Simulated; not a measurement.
# Run report: SiNH5, molecular dynamics (part 1 of 3)

The run: molecular dynamics of SiNH5. Method and program: RKS PBE-D4/STO-3G.

It belongs to a series of runs on one base structure; here: dynamics from the start. Figures and captions count atoms from 1; the log counts them from 0 in places.

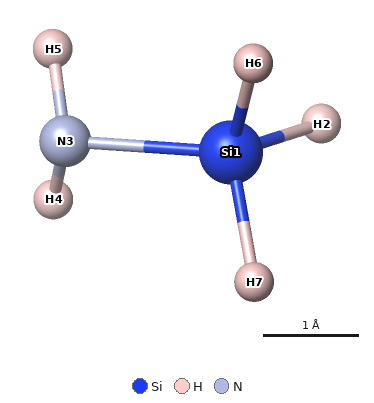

Fig. 1: The structure as given in the input (ball-and-stick view, seen at a tilt; atoms are numbered from 1 in the order of the input).

### Input
```yaml
crystal:
  periodic: [false, false, false]
  atoms:
    - { symbol: Si, position_ang: [0.041451, 3.1e-05, -0.063646] }
    - { symbol: H, position_ang: [0.146546, -0.001417, 1.398359] }
    - { symbol: "N", position_ang: [1.61303, 0.000498, -0.954221] }
    - { symbol: H, position_ang: [2.172048, -0.82372, -0.571259] }
    - { symbol: H, position_ang: [2.172751, 0.823356, -0.56932] }
    - { symbol: H, position_ang: [-0.686133, 1.195245, -0.460578] }
    - { symbol: H, position_ang: [-0.686794, -1.193993, -0.462935] }
basis:
  gaussian: { orbitals: STO-3G }
hamiltonian:
  xc: pbe
  dispersion: d4
md:
  timestep: 0.5
  n_steps: 300
  ensemble: nvt_langevin
  temperature: 400.0
  initial_velocities: maxwell_boltzmann
  seed: 873598
  friction: 0.02
```

Run on 1 thread of Arm Neoverse V2, 24 GiB of memory available, shared host.

Launch command:
```bash
dft run input.yaml --threads 1 --pin off --max-ram 2048MiB --backend cpu --events-out ev --progress --plain --runs-dir out
```

### The program's output
```
Engine: dft, aarch64-unknown-linux-gnu
Functional definition: PBE
  parameter kappa = 0.804
  parameter beta = 0.06672455060314922
  exchange = pbe_x(kappa = kappa, mu = beta*pi^2/3)
  correlation = pbe_c(beta = beta)
252 factors; integrals over basis functions are off by at most 9.5e-6 eV
mean field evaluation 1: about -9329.2175 eV, gradient 2.4e1 eV
mean field evaluation 2: about -9327.5134 eV, gradient 3.4e1 eV
mean field evaluation 4: about -9331.1209 eV, gradient 7.1e-1 eV
mean field evaluation 8: about -9331.0802 eV, gradient 1.6e-3 eV
mean field -9331.08022634 eV, -342.9108734846 hartree, gradient 3.0e-5 eV, S^2 0.000000; 0 other end points of the search recorded, 0 dependent functions left out
the calculation of the forces begins
reference -9331.08024408 eV, -342.9108741366 hartree; 13, 13 occupied and 6, 6 virtual orbitals, 252 factors
md step     0: t =     0.00 fs  T =   342.9 K  F+E_penalty+E_count = -9331.16385379 eV  E_kin = 0.310224 eV  (18 SCF iters)
these checks for a lower state are left out or cut short: starts, cluster_reference, orbital_swaps, neighbouring_geometries, increment
252 factors; integrals over basis functions are off by at most 9.4e-6 eV
mean field evaluation 16: about -9331.0697 eV, gradient 2.9e-5 eV
mean field -9331.06965557 eV, -342.9104850161 hartree, gradient 1.4e-5 eV, S^2 0.000000; 0 other end points of the search recorded, 0 dependent functions left out
the calculation of the forces begins
reference -9331.06967328 eV, -342.9104856669 hartree; 13, 13 occupied and 6, 6 virtual orbitals, 252 factors
md step     1: t =     0.50 fs  T =   375.2 K  F+E_penalty+E_count = -9331.15330354 eV  E_kin = 0.339455 eV  (24 SCF iters, 3 dispersion substeps)
[... from here on the SCF iterations and repeated set-up lines of each step are left out, up to the last step ...]
md step     2: t =     1.00 fs  T =   347.1 K  F+E_penalty+E_count = -9331.12484904 eV  E_kin = 0.314085 eV  (24 SCF iters, 3 dispersion substeps)
md step     3: t =     1.50 fs  T =   330.6 K  F+E_penalty+E_count = -9331.08405578 eV  E_kin = 0.299095 eV  (24 SCF iters, 3 dispersion substeps)
md step     4: t =     2.00 fs  T =   307.9 K  F+E_penalty+E_count = -9331.03922817 eV  E_kin = 0.278590 eV  (24 SCF iters, 3 dispersion substeps)
md step     5: t =     2.50 fs  T =   247.7 K  F+E_penalty+E_count = -9331.00166210 eV  E_kin = 0.224106 eV  (18 SCF iters, 3 dispersion substeps)
md step     6: t =     3.00 fs  T =   182.4 K  F+E_penalty+E_count = -9330.98185184 eV  E_kin = 0.165084 eV  (19 SCF iters, 3 dispersion substeps)
md step     7: t =     3.50 fs  T =   214.1 K  F+E_penalty+E_count = -9330.98291351 eV  E_kin = 0.193728 eV  (19 SCF iters, 3 dispersion substeps)
md step     8: t =     4.00 fs  T =   239.8 K  F+E_penalty+E_count = -9330.99736864 eV  E_kin = 0.217000 eV  (24 SCF iters, 3 dispersion substeps)
md step     9: t =     4.50 fs  T =   278.5 K  F+E_penalty+E_count = -9331.01791973 eV  E_kin = 0.252022 eV  (24 SCF iters, 3 dispersion substeps)
md step    10: t =     5.00 fs  T =   264.9 K  F+E_penalty+E_count = -9331.03757448 eV  E_kin = 0.239645 eV  (24 SCF iters, 3 dispersion substeps)
md step    11: t =     5.50 fs  T =   277.6 K  F+E_penalty+E_count = -9331.04904483 eV  E_kin = 0.251140 eV  (24 SCF iters, 3 dispersion substeps)
md step    12: t =     6.00 fs  T =   317.0 K  F+E_penalty+E_count = -9331.04777201 eV  E_kin = 0.286856 eV  (24 SCF iters, 3 dispersion substeps)
md step    13: t =     6.50 fs  T =   314.8 K  F+E_penalty+E_count = -9331.03424910 eV  E_kin = 0.284872 eV  (24 SCF iters, 3 dispersion substeps)
md step    14: t =     7.00 fs  T =   301.0 K  F+E_penalty+E_count = -9331.01355949 eV  E_kin = 0.272389 eV  (24 SCF iters, 3 dispersion substeps)
md step    15: t =     7.50 fs  T =   302.2 K  F+E_penalty+E_count = -9330.99238415 eV  E_kin = 0.273466 eV  (20 SCF iters, 3 dispersion substeps)
md step    16: t =     8.00 fs  T =   302.9 K  F+E_penalty+E_count = -9330.97823151 eV  E_kin = 0.274033 eV  (24 SCF iters, 3 dispersion substeps)
md step    17: t =     8.50 fs  T =   341.7 K  F+E_penalty+E_count = -9330.97185635 eV  E_kin = 0.309183 eV  (24 SCF iters, 3 dispersion substeps)
md step    18: t =     9.00 fs  T =   321.4 K  F+E_penalty+E_count = -9330.96542249 eV  E_kin = 0.290848 eV  (24 SCF iters, 3 dispersion substeps)
md step    19: t =     9.50 fs  T =   315.7 K  F+E_penalty+E_count = -9330.95613431 eV  E_kin = 0.285632 eV  (24 SCF iters, 3 dispersion substeps)
md step    20: t =    10.00 fs  T =   330.6 K  F+E_penalty+E_count = -9330.94604511 eV  E_kin = 0.299163 eV  (24 SCF iters, 3 dispersion substeps)
md step    21: t =    10.50 fs  T =   356.9 K  F+E_penalty+E_count = -9330.93788613 eV  E_kin = 0.322933 eV  (24 SCF iters, 3 dispersion substeps)
md step    22: t =    11.00 fs  T =   367.8 K  F+E_penalty+E_count = -9330.93445801 eV  E_kin = 0.332796 eV  (24 SCF iters, 3 dispersion substeps)
md step    23: t =    11.50 fs  T =   352.2 K  F+E_penalty+E_count = -9330.93843913 eV  E_kin = 0.318695 eV  (24 SCF iters, 3 dispersion substeps)
md step    24: t =    12.00 fs  T =   306.1 K  F+E_penalty+E_count = -9330.95085750 eV  E_kin = 0.276969 eV  (24 SCF iters, 3 dispersion substeps)
md step    25: t =    12.50 fs  T =   362.8 K  F+E_penalty+E_count = -9330.96778631 eV  E_kin = 0.328282 eV  (23 SCF iters, 3 dispersion substeps)
md step    26: t =    13.00 fs  T =   351.1 K  F+E_penalty+E_count = -9330.98029975 eV  E_kin = 0.317664 eV  (23 SCF iters, 3 dispersion substeps)
md step    27: t =    13.50 fs  T =   376.7 K  F+E_penalty+E_count = -9330.98166030 eV  E_kin = 0.340810 eV  (23 SCF iters, 3 dispersion substeps)
md step    28: t =    14.00 fs  T =   386.0 K  F+E_penalty+E_count = -9330.97039998 eV  E_kin = 0.349264 eV  (23 SCF iters, 3 dispersion substeps)
md step    29: t =    14.50 fs  T =   371.2 K  F+E_penalty+E_count = -9330.94883041 eV  E_kin = 0.335900 eV  (23 SCF iters, 3 dispersion substeps)
md step    30: t =    15.00 fs  T =   321.1 K  F+E_penalty+E_count = -9330.92060373 eV  E_kin = 0.290524 eV  (23 SCF iters, 3 dispersion substeps)
md step    31: t =    15.50 fs  T =   290.5 K  F+E_penalty+E_count = -9330.89202354 eV  E_kin = 0.262876 eV  (23 SCF iters, 3 dispersion substeps)
md step    32: t =    16.00 fs  T =   301.1 K  F+E_penalty+E_count = -9330.87098141 eV  E_kin = 0.272421 eV  (22 SCF iters, 3 dispersion substeps)
md step    33: t =    16.50 fs  T =   294.6 K  F+E_penalty+E_count = -9330.86551080 eV  E_kin = 0.266533 eV  (20 SCF iters, 3 dispersion substeps)
md step    34: t =    17.00 fs  T =   303.4 K  F+E_penalty+E_count = -9330.87497356 eV  E_kin = 0.274518 eV  (22 SCF iters, 3 dispersion substeps)
md step    35: t =    17.50 fs  T =   321.8 K  F+E_penalty+E_count = -9330.89403969 eV  E_kin = 0.291176 eV  (23 SCF iters, 3 dispersion substeps)
md step    36: t =    18.00 fs  T =   318.0 K  F+E_penalty+E_count = -9330.91416655 eV  E_kin = 0.287739 eV  (23 SCF iters, 3 dispersion substeps)
md step    37: t =    18.50 fs  T =   320.9 K  F+E_penalty+E_count = -9330.93040760 eV  E_kin = 0.290399 eV  (23 SCF iters, 3 dispersion substeps)
md step    38: t =    19.00 fs  T =   297.0 K  F+E_penalty+E_count = -9330.94067288 eV  E_kin = 0.268705 eV  (23 SCF iters, 3 dispersion substeps)
md step    39: t =    19.50 fs  T =   276.1 K  F+E_penalty+E_count = -9330.94272792 eV  E_kin = 0.249863 eV  (23 SCF iters, 3 dispersion substeps)
md step    40: t =    20.00 fs  T =   261.5 K  F+E_penalty+E_count = -9330.93825868 eV  E_kin = 0.236616 eV  (23 SCF iters, 3 dispersion substeps)
md step    41: t =    20.50 fs  T =   289.1 K  F+E_penalty+E_count = -9330.93236332 eV  E_kin = 0.261570 eV  (23 SCF iters, 3 dispersion substeps)
md step    42: t =    21.00 fs  T =   267.7 K  F+E_penalty+E_count = -9330.92632669 eV  E_kin = 0.242181 eV  (23 SCF iters, 3 dispersion substeps)
md step    43: t =    21.50 fs  T =   295.6 K  F+E_penalty+E_count = -9330.92277585 eV  E_kin = 0.267503 eV  (18 SCF iters, 3 dispersion substeps)
md step    44: t =    22.00 fs  T =   280.1 K  F+E_penalty+E_count = -9330.92608074 eV  E_kin = 0.253464 eV  (18 SCF iters, 3 dispersion substeps)
md step    45: t =    22.50 fs  T =   302.9 K  F+E_penalty+E_count = -9330.93648763 eV  E_kin = 0.274114 eV  (17 SCF iters, 3 dispersion substeps)
md step    46: t =    23.00 fs  T =   288.4 K  F+E_penalty+E_count = -9330.94669828 eV  E_kin = 0.260956 eV  (23 SCF iters, 3 dispersion substeps)
md step    47: t =    23.50 fs  T =   304.3 K  F+E_penalty+E_count = -9330.95204919 eV  E_kin = 0.275358 eV  (23 SCF iters, 3 dispersion substeps)
md step    48: t =    24.00 fs  T =   349.2 K  F+E_penalty+E_count = -9330.95615225 eV  E_kin = 0.315930 eV  (23 SCF iters, 3 dispersion substeps)
md step    49: t =    24.50 fs  T =   327.8 K  F+E_penalty+E_count = -9330.96073459 eV  E_kin = 0.296560 eV  (23 SCF iters, 3 dispersion substeps)
md step    50: t =    25.00 fs  T =   378.4 K  F+E_penalty+E_count = -9330.96847794 eV  E_kin = 0.342378 eV  (23 SCF iters, 3 dispersion substeps)
md step    51: t =    25.50 fs  T =   409.4 K  F+E_penalty+E_count = -9330.98510186 eV  E_kin = 0.370402 eV  (23 SCF iters, 3 dispersion substeps)
md step    52: t =    26.00 fs  T =   446.7 K  F+E_penalty+E_count = -9331.00715470 eV  E_kin = 0.404150 eV  (20 SCF iters, 3 dispersion substeps)
md step    53: t =    26.50 fs  T =   427.8 K  F+E_penalty+E_count = -9331.02566445 eV  E_kin = 0.387096 eV  (21 SCF iters, 3 dispersion substeps)
md step    54: t =    27.00 fs  T =   409.8 K  F+E_penalty+E_count = -9331.03699592 eV  E_kin = 0.370771 eV  (22 SCF iters, 3 dispersion substeps)
md step    55: t =    27.50 fs  T =   403.5 K  F+E_penalty+E_count = -9331.03796075 eV  E_kin = 0.365131 eV  (22 SCF iters, 3 dispersion substeps)
md step    56: t =    28.00 fs  T =   383.0 K  F+E_penalty+E_count = -9331.03039426 eV  E_kin = 0.346550 eV  (22 SCF iters, 3 dispersion substeps)
md step    57: t =    28.50 fs  T =   347.3 K  F+E_penalty+E_count = -9331.02254610 eV  E_kin = 0.314281 eV  (22 SCF iters, 3 dispersion substeps)
md step    58: t =    29.00 fs  T =   330.5 K  F+E_penalty+E_count = -9331.01611500 eV  E_kin = 0.299070 eV  (23 SCF iters, 3 dispersion substeps)
md step    59: t =    29.50 fs  T =   343.3 K  F+E_penalty+E_count = -9331.01180750 eV  E_kin = 0.310599 eV  (23 SCF iters, 3 dispersion substeps)
md step    60: t =    30.00 fs  T =   329.9 K  F+E_penalty+E_count = -9331.00957550 eV  E_kin = 0.298503 eV  (23 SCF iters, 3 dispersion substeps)
md step    61: t =    30.50 fs  T =   317.8 K  F+E_penalty+E_count = -9331.00833491 eV  E_kin = 0.287518 eV  (23 SCF iters, 3 dispersion substeps)
md step    62: t =    31.00 fs  T =   315.3 K  F+E_penalty+E_count = -9331.01332259 eV  E_kin = 0.285257 eV  (24 SCF iters, 3 dispersion substeps)
md step    63: t =    31.50 fs  T =   330.0 K  F+E_penalty+E_count = -9331.02185645 eV  E_kin = 0.298566 eV  (24 SCF iters, 3 dispersion substeps)
md step    64: t =    32.00 fs  T =   315.7 K  F+E_penalty+E_count = -9331.02830854 eV  E_kin = 0.285609 eV  (24 SCF iters, 3 dispersion substeps)
md step    65: t =    32.50 fs  T =   315.9 K  F+E_penalty+E_count = -9331.03092940 eV  E_kin = 0.285829 eV  (24 SCF iters, 3 dispersion substeps)
md step    66: t =    33.00 fs  T =   318.4 K  F+E_penalty+E_count = -9331.02596498 eV  E_kin = 0.288126 eV  (24 SCF iters, 3 dispersion substeps)
md step    67: t =    33.50 fs  T =   317.3 K  F+E_penalty+E_count = -9331.01012173 eV  E_kin = 0.287083 eV  (24 SCF iters, 3 dispersion substeps)
md step    68: t =    34.00 fs  T =   280.9 K  F+E_penalty+E_count = -9330.98784798 eV  E_kin = 0.254200 eV  (24 SCF iters, 3 dispersion substeps)
md step    69: t =    34.50 fs  T =   282.3 K  F+E_penalty+E_count = -9330.96752329 eV  E_kin = 0.255398 eV  (24 SCF iters, 3 dispersion substeps)
md step    70: t =    35.00 fs  T =   267.1 K  F+E_penalty+E_count = -9330.95360284 eV  E_kin = 0.241659 eV  (20 SCF iters, 3 dispersion substeps)
md step    71: t =    35.50 fs  T =   252.7 K  F+E_penalty+E_count = -9330.94880569 eV  E_kin = 0.228661 eV  (23 SCF iters, 3 dispersion substeps)
md step    72: t =    36.00 fs  T =   236.5 K  F+E_penalty+E_count = -9330.95352618 eV  E_kin = 0.214034 eV  (24 SCF iters, 3 dispersion substeps)
md step    73: t =    36.50 fs  T =   243.4 K  F+E_penalty+E_count = -9330.96261616 eV  E_kin = 0.220234 eV  (24 SCF iters, 3 dispersion substeps)
md step    74: t =    37.00 fs  T =   296.6 K  F+E_penalty+E_count = -9330.96773377 eV  E_kin = 0.268407 eV  (24 SCF iters, 3 dispersion substeps)
md step    75: t =    37.50 fs  T =   332.4 K  F+E_penalty+E_count = -9330.96822092 eV  E_kin = 0.300804 eV  (23 SCF iters, 3 dispersion substeps)
md step    76: t =    38.00 fs  T =   335.2 K  F+E_penalty+E_count = -9330.96383918 eV  E_kin = 0.303336 eV  (23 SCF iters, 3 dispersion substeps)
md step    77: t =    38.50 fs  T =   312.4 K  F+E_penalty+E_count = -9330.95101755 eV  E_kin = 0.282629 eV  (24 SCF iters, 3 dispersion substeps)
md step    78: t =    39.00 fs  T =   259.5 K  F+E_penalty+E_count = -9330.93061358 eV  E_kin = 0.234776 eV  (24 SCF iters, 3 dispersion substeps)
md step    79: t =    39.50 fs  T =   244.2 K  F+E_penalty+E_count = -9330.90686929 eV  E_kin = 0.220991 eV  (24 SCF iters, 3 dispersion substeps)
md step    80: t =    40.00 fs  T =   223.7 K  F+E_penalty+E_count = -9330.88410561 eV  E_kin = 0.202427 eV  (24 SCF iters, 3 dispersion substeps)
md step    81: t =    40.50 fs  T =   189.2 K  F+E_penalty+E_count = -9330.86869631 eV  E_kin = 0.171188 eV  (18 SCF iters, 3 dispersion substeps)
md step    82: t =    41.00 fs  T =   210.8 K  F+E_penalty+E_count = -9330.86173385 eV  E_kin = 0.190736 eV  (19 SCF iters, 3 dispersion substeps)
md step    83: t =    41.50 fs  T =   221.0 K  F+E_penalty+E_count = -9330.86103580 eV  E_kin = 0.199998 eV  (19 SCF iters, 3 dispersion substeps)
md step    84: t =    42.00 fs  T =   245.3 K  F+E_penalty+E_count = -9330.86634707 eV  E_kin = 0.221987 eV  (24 SCF iters, 3 dispersion substeps)
md step    85: t =    42.50 fs  T =   269.4 K  F+E_penalty+E_count = -9330.87387916 eV  E_kin = 0.243771 eV  (24 SCF iters, 3 dispersion substeps)
md step    86: t =    43.00 fs  T =   279.4 K  F+E_penalty+E_count = -9330.88042861 eV  E_kin = 0.252821 eV  (24 SCF iters, 3 dispersion substeps)
md step    87: t =    43.50 fs  T =   318.6 K  F+E_penalty+E_count = -9330.88226830 eV  E_kin = 0.288312 eV  (24 SCF iters, 3 dispersion substeps)
md step    88: t =    44.00 fs  T =   301.5 K  F+E_penalty+E_count = -9330.87561316 eV  E_kin = 0.272824 eV  (20 SCF iters, 3 dispersion substeps)
md step    89: t =    44.50 fs  T =   293.2 K  F+E_penalty+E_count = -9330.86574647 eV  E_kin = 0.265283 eV  (24 SCF iters, 3 dispersion substeps)
md step    90: t =    45.00 fs  T =   302.5 K  F+E_penalty+E_count = -9330.86049625 eV  E_kin = 0.273692 eV  (24 SCF iters, 3 dispersion substeps)
md step    91: t =    45.50 fs  T =   306.3 K  F+E_penalty+E_count = -9330.86397427 eV  E_kin = 0.277150 eV  (24 SCF iters, 3 dispersion substeps)
md step    92: t =    46.00 fs  T =   318.2 K  F+E_penalty+E_count = -9330.87492062 eV  E_kin = 0.287920 eV  (24 SCF iters, 3 dispersion substeps)
md step    93: t =    46.50 fs  T =   341.2 K  F+E_penalty+E_count = -9330.89244042 eV  E_kin = 0.308735 eV  (24 SCF iters, 3 dispersion substeps)
md step    94: t =    47.00 fs  T =   380.1 K  F+E_penalty+E_count = -9330.91312817 eV  E_kin = 0.343954 eV  (24 SCF iters, 3 dispersion substeps)
md step    95: t =    47.50 fs  T =   394.6 K  F+E_penalty+E_count = -9330.92852682 eV  E_kin = 0.357071 eV  (24 SCF iters, 3 dispersion substeps)
md step    96: t =    48.00 fs  T =   427.8 K  F+E_penalty+E_count = -9330.93554970 eV  E_kin = 0.387052 eV  (24 SCF iters, 3 dispersion substeps)
md step    97: t =    48.50 fs  T =   432.4 K  F+E_penalty+E_count = -9330.93387545 eV  E_kin = 0.391263 eV  (24 SCF iters, 3 dispersion substeps)
md step    98: t =    49.00 fs  T =   399.3 K  F+E_penalty+E_count = -9330.92890356 eV  E_kin = 0.361288 eV  (24 SCF iters, 3 dispersion substeps)
md step    99: t =    49.50 fs  T =   377.0 K  F+E_penalty+E_count = -9330.92736654 eV  E_kin = 0.341099 eV  (24 SCF iters, 3 dispersion substeps)
md step   100: t =    50.00 fs  T =   411.8 K  F+E_penalty+E_count = -9330.93527559 eV  E_kin = 0.372585 eV  (23 SCF iters, 3 dispersion substeps)
md step   101: t =    50.50 fs  T =   454.6 K  F+E_penalty+E_count = -9330.95039730 eV  E_kin = 0.411328 eV  (23 SCF iters, 3 dispersion substeps)
md step   102: t =    51.00 fs  T =   460.2 K  F+E_penalty+E_count = -9330.96677404 eV  E_kin = 0.416418 eV  (23 SCF iters, 3 dispersion substeps)
md step   103: t =    51.50 fs  T =   515.0 K  F+E_penalty+E_count = -9330.98306332 eV  E_kin = 0.466015 eV  (23 SCF iters, 3 dispersion substeps)
md step   104: t =    52.00 fs  T =   481.6 K  F+E_penalty+E_count = -9330.99522470 eV  E_kin = 0.435794 eV  (23 SCF iters, 3 dispersion substeps)
md step   105: t =    52.50 fs  T =   496.5 K  F+E_penalty+E_count = -9331.00111180 eV  E_kin = 0.449222 eV  (20 SCF iters, 3 dispersion substeps)
md step   106: t =    53.00 fs  T =   466.7 K  F+E_penalty+E_count = -9331.00004181 eV  E_kin = 0.422258 eV  (23 SCF iters, 3 dispersion substeps)
md step   107: t =    53.50 fs  T =   461.5 K  F+E_penalty+E_count = -9330.99159183 eV  E_kin = 0.417578 eV  (22 SCF iters, 3 dispersion substeps)
md step   108: t =    54.00 fs  T =   448.2 K  F+E_penalty+E_count = -9330.97643617 eV  E_kin = 0.405544 eV  (23 SCF iters, 3 dispersion substeps)
md step   109: t =    54.50 fs  T =   457.9 K  F+E_penalty+E_count = -9330.95892382 eV  E_kin = 0.414326 eV  (24 SCF iters, 3 dispersion substeps)
md step   110: t =    55.00 fs  T =   425.1 K  F+E_penalty+E_count = -9330.94068173 eV  E_kin = 0.384645 eV  (23 SCF iters, 3 dispersion substeps)
md step   111: t =    55.50 fs  T =   389.2 K  F+E_penalty+E_count = -9330.92795644 eV  E_kin = 0.352128 eV  (24 SCF iters, 3 dispersion substeps)
md step   112: t =    56.00 fs  T =   393.6 K  F+E_penalty+E_count = -9330.92226575 eV  E_kin = 0.356118 eV  (24 SCF iters, 3 dispersion substeps)
md step   113: t =    56.50 fs  T =   378.0 K  F+E_penalty+E_count = -9330.92298089 eV  E_kin = 0.342023 eV  (24 SCF iters, 3 dispersion substeps)
md step   114: t =    57.00 fs  T =   395.7 K  F+E_penalty+E_count = -9330.93200051 eV  E_kin = 0.358039 eV  (24 SCF iters, 3 dispersion substeps)
md step   115: t =    57.50 fs  T =   407.2 K  F+E_penalty+E_count = -9330.94313238 eV  E_kin = 0.368482 eV  (23 SCF iters, 3 dispersion substeps)
md step   116: t =    58.00 fs  T =   387.2 K  F+E_penalty+E_count = -9330.95014308 eV  E_kin = 0.350390 eV  (23 SCF iters, 3 dispersion substeps)
md step   117: t =    58.50 fs  T =   366.2 K  F+E_penalty+E_count = -9330.95205898 eV  E_kin = 0.331316 eV  (23 SCF iters, 3 dispersion substeps)
md step   118: t =    59.00 fs  T =   341.1 K  F+E_penalty+E_count = -9330.94538713 eV  E_kin = 0.308668 eV  (23 SCF iters, 3 dispersion substeps)
md step   119: t =    59.50 fs  T =   319.4 K  F+E_penalty+E_count = -9330.92945978 eV  E_kin = 0.289032 eV  (23 SCF iters, 3 dispersion substeps)
```

Cost: the PBE-D4/STO-3G dynamics run behind this (7 atoms in its input) took 2.6 min on one thread of Arm Neoverse V2. The machine was shared with other jobs. The program was a development build.
